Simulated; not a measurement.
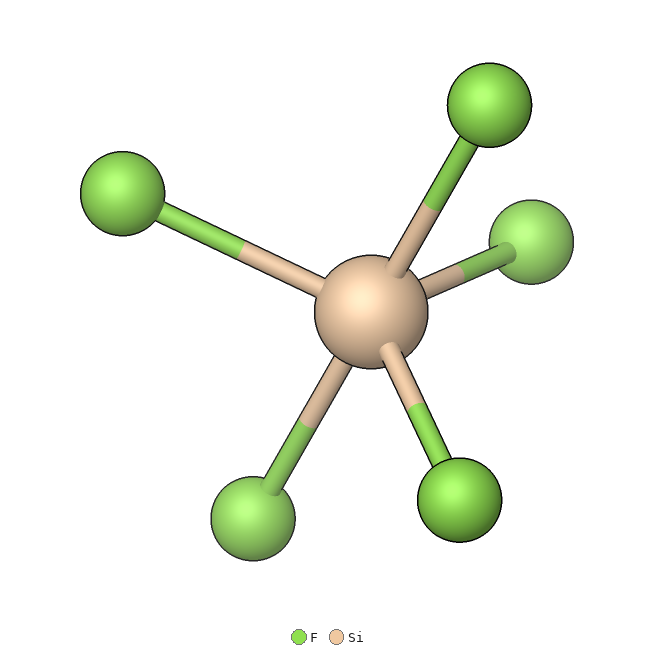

Starting geometry of the run.

Input file:

```yaml
crystal:
  periodic: [false, false, false]
  atoms:
    - {symbol: F, position_ang: [-0.716862, -1.106039, 1.023496]}
    - {symbol: Si, position_ang: [-0.000006, -0.000022, -0.000028]}
    - {symbol: F, position_ang: [-1.466660, 0.583529, -0.396369]}
    - {symbol: F, position_ang: [0.651511, -1.218369, -0.860171]}
    - {symbol: F, position_ang: [0.716537, 1.105819, -1.023965]}
    - {symbol: F, position_ang: [0.815470, 0.635081, 1.257028]}
basis:
  gaussian: {orbitals: def2-SVP}
total_charge: -1
hamiltonian: {xc: {name: revPBE}, dispersion: d3bj}
md: {timestep: 1 fs, n_steps: 30, ensemble: nvt_nose_hoover, temperature: 500, initial_velocities: maxwell_boltzmann, seed: 176}
```

It was started with:

```sh
dft run in.yaml --threads 2 --pin off --events-out ev --progress --plain --max-ram 32768MiB --backend cpu
```

Result (its end):

```
mean field -21451.08488873 eV, -788.3128295934 hartree, gradient 4.9e-5 eV, S^2 0.000000; 1 other end points of the search recorded, 0 dependent functions left out
the calculation of the forces begins
reference -21451.08491716 eV, -788.3128306379 hartree; 30, 30 occupied and 58, 58 virtual orbitals, 936 factors
md step    30: t =    30.00 fs  T =   250.8 K  F+E_penalty+E_count = -21451.30468339 eV  E_kin = 0.129697 eV  conserved = -21451.17672026 eV  (24 SCF iters)
Total energy: -21451.30471181 eV, -788.3209079424 hartree
Atom 0 at    -0.762175    -1.115127     1.141222 Å, force     0.498455     0.721101    -1.580936 eV/Å
Atom 1 at    -0.006023     0.002324    -0.020347 Å, force     0.245733    -1.059860     0.551593 eV/Å
Atom 2 at    -1.521305     0.641552    -0.447723 Å, force     0.382213    -0.654725     0.321775 eV/Å
Atom 3 at     0.749214    -1.319640    -0.930096 Å, force    -1.121536     1.635145     1.181114 eV/Å
Atom 4 at     0.686695     1.185310    -1.049679 Å, force     0.119793    -0.637797     0.267556 eV/Å
Atom 5 at     0.856461     0.604457     1.316333 Å, force    -0.124658    -0.003864    -0.741102 eV/Å
Dipole moment:    -0.012413     0.044102    -0.049369 e Å
```

The run converged.

The calculation behind this (6 atoms in its input) took 63 s of wall time on 2 threads (processor not recorded). The program was a development build.
